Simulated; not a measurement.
Atomic curium (Cm); electrons: [Rn] 5f7 6d1 7s2 (5f5/2: 6, 5f7/2: 1, 6d3/2: 1). Theory: Dirac Kohn-Sham, exchange-only B88, spin-unpolarised, spherical densities, finite nucleus (computed with the in-house radial solver).

Wanted: the radial probability densities P² (large components) of 6s, 5f5/2 and 6d3/2.

5f5/2: outer maximum at 0.912 bohr, ⟨r⟩ = 1.23 bohr, 1 node, eigenvalue −5.92 eV; 6s: outer maximum at 1.24 bohr, ⟨r⟩ = 1.35 bohr, 5 nodes, eigenvalue −54.2 eV; 6d3/2: outer maximum at 2.21 bohr, ⟨r⟩ = 3.21 bohr, 3 nodes, eigenvalue −1.53 eV.

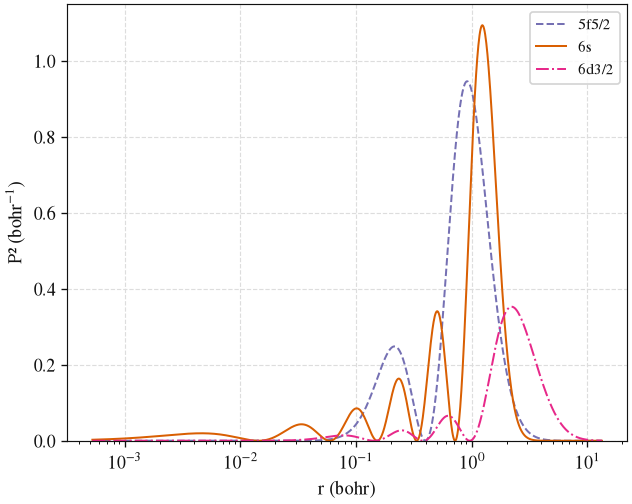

Timing: the run behind this took 0.2 s of wall time on one thread (processor not recorded).
